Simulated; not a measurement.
Single-point calculation, with input and output: K₂ICl

System: K₂ICl (R-3m, 4 atoms in the cell).
Method: DFT, r2SCAN, plane waves, PAW, no spin polarisation.

The structure was built on a prototype by a generator; it need not be a known phase. The geometry comes from this level: r2SCAN. It belongs to a series of runs on one base structure; here: drawn settings.

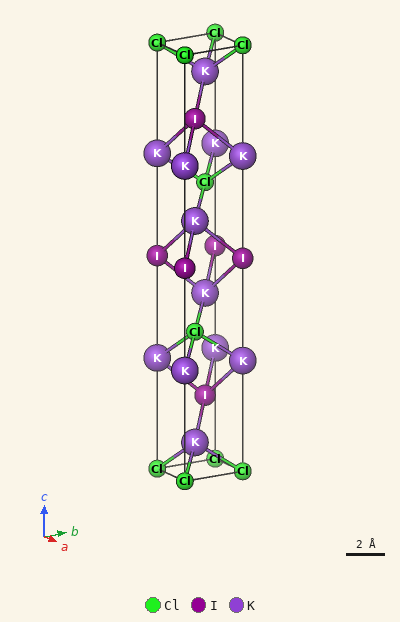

Fig. 1: The structure as given in the input (ball-and-stick view of the cell 3 times as large as that of the calculation, set on its symmetry axes, seen slightly off an axis).

Input file
```yaml
crystal:
  lattice:
    - [2.3574210133, 1.3610576566, 7.763604372]
    - [-2.3574210133, 1.3610576566, 7.763604372]
    - [0.0, -2.7221153133, 7.763604372]
  atoms:
    - { symbol: Cl, position: [1.0, 0.0, 0.0] }
    - { symbol: I, position: [0.5, 0.5, 0.5] }
    - { symbol: K, position: [0.2599441828, 0.2599441828, 0.2599441828] }
    - { symbol: K, position: [0.7400558172, 0.7400558172, 0.7400558172] }
kpoints:
  mp_grid: { grid: [6, 6, 6] }
hamiltonian:
  xc: r2scan
scf:
  occupations: { method: fixed }
output:
  optics:
    e_range: [0, 30]
    de: 0.1
    sigma: 0.15
    scissors: 1.5
    scheme: fermi_dirac
    bands: auto
    kdotp_interpolation: "off"
  write_density: true
  write_potential: true
  elf: true
  volumetric_format: npy
```

Launched with:
```bash
dft run input.yaml --threads 4 --pin off --max-ram 3686MiB --backend cpu --events-out ev --progress --plain --runs-dir out
```

Log
```
basis.fft_grid_basis auto: the FFT boxes are laid along the combinations [[1, -1, 0], [0, 1, 0], [0, -1, 1]] of the cell's own vectors, 4.715, 8.227 and 4.715 Å long. The dense box has 36×60×36 points. Along the cell's own vectors, as sized, it would have 60×60×60, 2.78 times as many. Of the 12 symmetry operations that the crystal satisfies within crystal.symmetry.tolerance (time reversal apart; of a slab, those that keep its plane) the dense box along the cell's own vectors carries 12, and the one as laid loses 8 of those. basis.fft_grid_basis: typed keeps the cell's own vectors: state it where this run's energies or levels are differenced outside the engine with another run's, or held beside a run that keeps those vectors. Those combinations have planes normal to reciprocal vector 3, as the cell's own vectors have. Each planar average written beside output.write_density, output.write_potential has a row for each plane of the box: 36. The volumetric files lie along those combinations, not along the cell's own vectors: a cube or XSF file states them, and fields.json those of NumPy files.
Engine: dft, aarch64-unknown-linux-gnu
Pseudopotentials: kind: paw
Pseudopotential: Cl, paw, valence charge 7, recommended cutoff 500 eV (meta_gga), Cl.paw
Pseudopotential: I, paw, valence charge 17, recommended cutoff 500 eV (meta_gga), I.paw
Pseudopotential: K, paw, valence charge 9, recommended cutoff 500 eV (meta_gga), K.paw
Functional definition: r2SCAN
  parameter k0 = 0.174
  parameter k1 = 0.065
  parameter a1 = 4.9479
  exchange = r2scan_x(k0 = k0, k1 = k1, a1 = a1)
  correlation = r2scan_c
Crystal: 4 atoms, lattice volume = 149.461 Å³
Basis set: ecut = 500 eV, 3821 PW (Γ), FFT grids on a1−a2, a2, −a2+a3, exchange–correlation on 144×240×144 points (64 copies of the dense FFT grid, shifted against one another)
Bands: 26, of which v1, the nominal top of the filled ones, is band 21 counted from 1 (20 counted from 0)
Symmetry: 12 space group operations
Space group: R-3m (ITA 166), of the structure as read, at distance tolerance 5.3e-5 Å
k-points: 32 of 216
Non-local potential: Cl, projectors of the file, l = 0: 2, l = 1: 2, l = 2: 2
Non-local potential: I, projectors of the file, l = 0: 2, l = 1: 2, l = 2: 2, l = 3: 2
Non-local potential: K, projectors of the file, l = 0: 3, l = 1: 2, l = 2: 2
PAW form: soft (Blöchl's): semilocal exchange-correlation on the pseudo side does not see the compensation charge
PAW frozen core: Cl, regenerated for the run's functional (the file was generated under x = pbe(κ = 0.804, μ = 0.2195149727645171), c = pbe(β = 0.06672455060314922))
PAW frozen core: I, regenerated for the run's functional (the file was generated under x = pbe(κ = 0.804, μ = 0.2195149727645171), c = pbe(β = 0.06672455060314922))
PAW frozen core: K, regenerated for the run's functional (the file was generated under x = pbe(κ = 0.804, μ = 0.2195149727645171), c = pbe(β = 0.06672455060314922))
PAW one-centre angular grid: Cl, 302 points (default); XC on 160 Gauss nodes
PAW one-centre angular grid: I, 590 points (default); XC on 160 Gauss nodes
PAW one-centre angular grid: K, 302 points (default); XC on 160 Gauss nodes
Initial density: superposition of atomic densities (neutral atoms: chi_scale 0, normalization atom), corrected by the library's trained network
Initial wavefunctions: pseudopotential atomic-orbital guess
Functional: x = r2scan, c = r2scan; τ floored in thin density (d = 2e-4 eV/Å³)
SCF iter   1: F=—  HF=-11704.288152 eV  |F-HF|=—  |Δ(HF+E_count)|=         —  Δρ=3.24e-3  dr2=1.01e-2  dr2_τ=1.91e-3  ethr=1.77e-3  ⟨swp⟩=5.3  Hψ=3554  notcnv=0  defer=89
preconditioner: auto → Resta (q_TF=auto, 2.208 Å⁻¹)  ε∞=2.2  [insulator: Δε(μ)=4.468 eV  Ē_g=14.594 eV  n_scr=28 (ndim 8)  ℏωp=16.1 eV  f_vac=0.115  ε∞_Penn≈2.2]
SCF iter   2: F=—  HF=-11704.316220 eV  |F-HF|=—  |Δ(HF+E_count)|=   2.81e-2  Δρ=1.49e-3  dr2=1.86e-3  dr2_τ=9.97e-5  ethr=2.40e-5  ⟨swp⟩=3.8  Hψ=1750  notcnv=0  defer=96
SCF iter   3: F=—  HF=-11704.316217 eV  |F-HF|=—  |Δ(HF+E_count)|=   2.38e-6  Δρ=3.09e-4  dr2=1.10e-4  dr2_τ=1.31e-5  ethr=4.43e-6  ⟨swp⟩=2.4  Hψ=1549  notcnv=0  defer=96
SCF iter   4: F=—  HF=-11704.316256 eV  |F-HF|=—  |Δ(HF+E_count)|=   3.85e-5  Δρ=7.78e-5  dr2=1.21e-5  dr2_τ=8.40e-7  ethr=2.61e-7  ⟨swp⟩=3.0  Hψ=1676  notcnv=0  defer=96
SCF iter   5: F=—  HF=-11704.316260 eV  |F-HF|=—  |Δ(HF+E_count)|=   4.64e-6  Δρ=1.98e-5  dr2=5.62e-7  dr2_τ=7.09e-8  ethr=2.88e-8  ⟨swp⟩=2.0  Hψ=1472  notcnv=0  defer=90
SCF iter   6: F=—  HF=-11704.316202 eV  |F-HF|=—  |Δ(HF+E_count)|=   5.87e-5  Δρ=3.95e-6  dr2=2.50e-8  dr2_τ=3.19e-9  ethr=1.34e-9  ⟨swp⟩=2.0  Hψ=1218  notcnv=0  defer=88
SCF iter   7: F=—  HF=-11704.316202 eV  |F-HF|=—  |Δ(HF+E_count)|=   3.47e-8  Δρ=6.01e-7  dr2=6.31e-10  dr2_τ=2.64e-11  ethr=5.95e-11  ⟨swp⟩=2.0  Hψ=1312  notcnv=0  defer=88
SCF iter   8: F=—  HF=-11704.316202 eV  |F-HF|=—  |Δ(HF+E_count)|=   1.00e-9  Δρ=1.32e-7  dr2=2.54e-11  dr2_τ=2.50e-12  ethr=1.50e-12  ⟨swp⟩=2.1  Hψ=1235  notcnv=0  defer=88
SCF iter   9: F=-11704.316202 eV  HF=-11704.316202 eV  |F-HF|=0.00e0  |Δ(HF+E_count)|=  2.55e-11  Δρ=4.63e-8  dr2=2.89e-12  dr2_τ=4.28e-13  ethr=1.00e-12  ⟨swp⟩=13.1  Hψ=4558  notcnv=0
SCF 1 converged in 9 iterations: F = -11704.316202 eV  dr2 = 2.89e-12
  greatest PAW one-centre occupation: 0.999 electrons in one spin orbital (limit 2), on the I atom at site 1 (counted from 0), in its partial waves of l = 2
NSCF: frozen V_eff on 32 k-points
NSCF: frozen V_eff on 1 k-points
NSCF: frozen V_eff on 1 k-points
NSCF: frozen V_eff on 1 k-points
output.optics: what the bands over the 105 summed would add to eps1, eps2 and the energy-loss function is held between a lower and an upper bound (5 Lanczos steps). eps1, eps2 and their loss function (loss_summed_bands) are given on every row as the summed bands alone make them. Along an axis, on a row where the two bounds hold the loss function to about 1 % of the greater of itself and 0.5 % of |1/eps|, its cell (loss_completed) is given, with the completed eps1 and eps2 that it is formed of (a cell that is left empty reads nan in the table and null in the record). The two bounds hold it so along every axis on all 301 rows up to 30.000 eV. Under auto the run first worked up to 25.590 eV and, since the loss function's greatest value, with its upper flank down to half of it, did not stand under that energy, then up to 29.000 eV. The run works to bound the rows up to 29.000 eV and no higher ones: a peak of the loss function over that energy may be left empty with no warning. To have the run work for it, set output.optics.bands.spectra_wanted_up_to to a higher energy. perfect_screening_sum, loss_f_sum_n_eff and, beside carriers, perfect_screening_limit are those of loss_summed_bands: over the bounded function the two sums would run over rows that are not all bounded, and lack what the bands left out lay past the top of the energy grid. Bounded is said of the bands left out alone, which are those that the basis at basis.ecutwfc holds: it says nothing of that cutoff, of the k-point mesh, of what the sum inside its cells errs by (eps2_relative_error), of the factors of all_electron_strengths, nor of how far the SCF is converged
SCF converged after 9 iterations
Free energy (F): -11704.316202 eV
Harris-Foulkes:  -11704.316202 eV  (|F-HF|=0.00e0)
Internal energy: -11704.316202 eV  (E = F + TS)
E sigma→0 (E₀):  -11704.316202 eV
Fermi energy:    2.005004 eV
--- Per-component energies (eV) ---
  E_band       = -683.759874
  E_kinetic    = 858.208642
  E_local      = -3720.452231  (includes V_loc(G=0)·N_el)
  E_nonlocal   = -36.578727
  E_hartree    = 1650.294247
  E_xc         = -493.893039
  E_vxc        = -648.634922  (∫ρ·V_xc dr)
  E_paw        = -7081.956202  (= ΣΔE_a)
  E_vpaw       = -474.868220  (= ΣTr[D̂ρ^β])
  E_aug_tail   = -0.000000  (compensation charges beyond the density's cutoff)
  E_vtau       = 37.977073  (kinetic-family band-sum trace: ∫τ·v_τ [+ j·A + Jᵃ·Aᵃ] dr)
  E_ewald      = -2879.483168
  E_core_change = -0.455724  (= ΣΔE_core)
  E_smearing   = -0.000000  (= −TS)
  E_closure    = 0.000000  (closes the sum)
  Σ components = -11704.316202   (vs F -11704.316202, Δ=0.00e0)
--- Band table (eV; the first three rows and the last of 32) ---
  k-point 0: bands = ["-41.6532", "-41.6516", "-41.6516", "-41.6350", "-41.6350", "-27.6795", "-27.6728", "-12.0037", "-10.4366", "-10.3896", "-10.3896", "-10.3834", "-10.3813", "-10.3813", "-8.7363", "-0.0316", "0.3742", "0.3742", "1.3910", "2.0050", "2.0050", "6.3893", "8.2889", "9.3037", "9.3037", "9.4864"]
  k-point 1: bands = ["-41.6532", "-41.6516", "-41.6516", "-41.6350", "-41.6350", "-27.6783", "-27.6724", "-12.0013", "-10.4911", "-10.4117", "-10.3961", "-10.3829", "-10.3828", "-10.3177", "-8.7140", "0.0685", "0.2721", "0.3618", "1.3466", "1.6238", "1.9256", "6.9116", "8.6444", "9.0013", "9.6034", "9.7405"]
  k-point 2: bands = ["-41.6532", "-41.6516", "-41.6516", "-41.6350", "-41.6349", "-27.6756", "-27.6721", "-11.9985", "-10.4931", "-10.4495", "-10.4073", "-10.3919", "-10.3877", "-10.2980", "-8.6608", "0.0568", "0.2618", "0.3366", "1.0296", "1.3046", "1.7791", "7.9174", "8.3487", "8.7426", "9.8196", "9.9415"]
  k-point 31: bands = ["-41.6532", "-41.6516", "-41.6516", "-41.6350", "-41.6350", "-27.6787", "-27.6736", "-12.0027", "-10.4922", "-10.3897", "-10.3897", "-10.3812", "-10.3812", "-10.3253", "-8.7408", "0.2044", "0.3846", "0.3846", "1.0081", "1.9829", "1.9829", "7.4871", "7.8688", "8.5391", "9.7879", "9.9447"]
```

File rho_z.tsv
```
# z_ang	rho[e/angstrom^3]
# format = dft-planar-average/11
# lattice	2.357421013	1.361057657	7.763604372
# lattice	-2.357421013	1.361057657	7.763604372
# lattice	0.000000000	-2.722115313	7.763604372
# sites	4
# site	17	2.357421013	1.361057657	7.763604372
# site	53	0.000000000	-0.000000000	11.645406558
# site	19	0.000000000	-0.000000000	6.054311382
# site	19	0.000000000	-0.000000000	17.236501734
0.000000	1.640778e-1
0.228528	1.679864e-1
0.457055	1.786454e-1
0.685583	1.934515e-1
0.914111	2.098263e-1
1.142638	2.261768e-1
1.371166	2.415414e-1
1.599694	2.550231e-1
1.828221	2.656181e-1
2.056749	2.730249e-1
2.285277	2.772402e-1
2.513804	2.775073e-1
2.742332	2.775468e-1
2.970860	2.894514e-1
3.199387	3.231987e-1
3.427915	3.750665e-1
3.656443	4.301459e-1
3.884970	4.713975e-1
4.113498	4.865674e-1
4.342026	4.713975e-1
4.570553	4.301459e-1
4.799081	3.750665e-1
5.027609	3.231987e-1
5.256136	2.894514e-1
5.484664	2.775468e-1
5.713192	2.775073e-1
5.941719	2.772402e-1
6.170247	2.730249e-1
6.398775	2.656181e-1
6.627302	2.550231e-1
6.855830	2.415414e-1
7.084358	2.261768e-1
7.312885	2.098263e-1
7.541413	1.934515e-1
7.769941	1.786454e-1
7.998468	1.679864e-1
```

File v_z.tsv
```
# z_ang	v_es[eV]	v_tot[eV]
# format = dft-planar-average/11
# xc	r2scan
# density_cutoff_ev	2000
# datasets	Cl=:simpson_from_first_knot:soft:shift=0	I=:simpson_from_first_knot:soft:shift=0	K=:simpson_from_first_knot:soft:shift=0
# lattice	2.357421013	1.361057657	7.763604372
# lattice	-2.357421013	1.361057657	7.763604372
# lattice	0.000000000	-2.722115313	7.763604372
# sites	4
# site	17	2.357421013	1.361057657	7.763604372
# site	53	0.000000000	-0.000000000	11.645406558
# site	19	0.000000000	-0.000000000	6.054311382
# site	19	0.000000000	-0.000000000	17.236501734
0.000000	3.525031e0	-3.440600e0
0.228528	3.534776e0	-3.482871e0
0.457055	3.548688e0	-3.632101e0
0.685583	3.553189e0	-3.846272e0
0.914111	3.558104e0	-4.034182e0
1.142638	3.577411e0	-4.188969e0
1.371166	3.595622e0	-4.342260e0
1.599694	3.561954e0	-4.516557e0
1.828221	3.414301e0	-4.755449e0
2.056749	3.153767e0	-5.071902e0
2.285277	2.856495e0	-5.398693e0
2.513804	2.615242e0	-5.634255e0
2.742332	2.513642e0	-5.693518e0
2.970860	2.592759e0	-5.532298e0
3.199387	2.841644e0	-5.170280e0
3.427915	3.199335e0	-4.678069e0
3.656443	3.569152e0	-4.168609e0
3.884970	3.845831e0	-3.811672e0
4.113498	3.948950e0	-3.694203e0
4.342026	3.845831e0	-3.811672e0
4.570553	3.569152e0	-4.168609e0
4.799081	3.199335e0	-4.678069e0
5.027609	2.841644e0	-5.170280e0
5.256136	2.592759e0	-5.532298e0
5.484664	2.513642e0	-5.693518e0
5.713192	2.615242e0	-5.634255e0
5.941719	2.856495e0	-5.398693e0
6.170247	3.153767e0	-5.071902e0
6.398775	3.414301e0	-4.755449e0
6.627302	3.561954e0	-4.516557e0
6.855830	3.595622e0	-4.342260e0
7.084358	3.577411e0	-4.188969e0
7.312885	3.558104e0	-4.034182e0
7.541413	3.553189e0	-3.846272e0
7.769941	3.548688e0	-3.632101e0
7.998468	3.534776e0	-3.482871e0
```

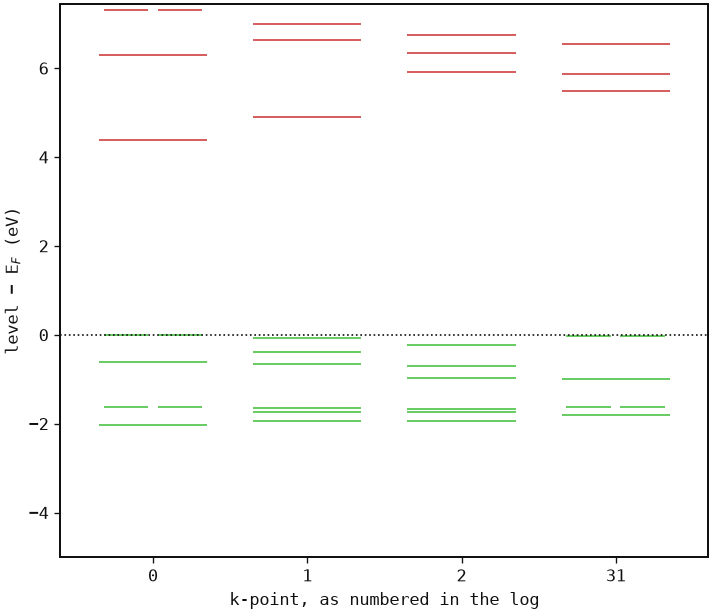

Fig. 2: Kohn–Sham levels near the Fermi level (dotted) at the few k-points that the log prints; levels within 0.02 eV of each other stand side by side. Among these points the highest filled and lowest empty levels are 4.38 eV apart, which is the gap on the mesh.

Key numbers

- outcome: converged
- space group (tolerance 0.01 Å): R-3m (166)
- electrons treated: 42
- free energy: −11704.3162 eV
- Fermi energy: 2.005 eV
- gap on the k-point mesh: 4.38 eV
- hardware: 4 threads of Arm Neoverse N1, 60 GiB of memory available, shared host
- wall time: 47 s (CPU time 3 min)
- peak memory: 1.1 GiB

Remarks

Settings chosen away from the usual ones: drawn settings.
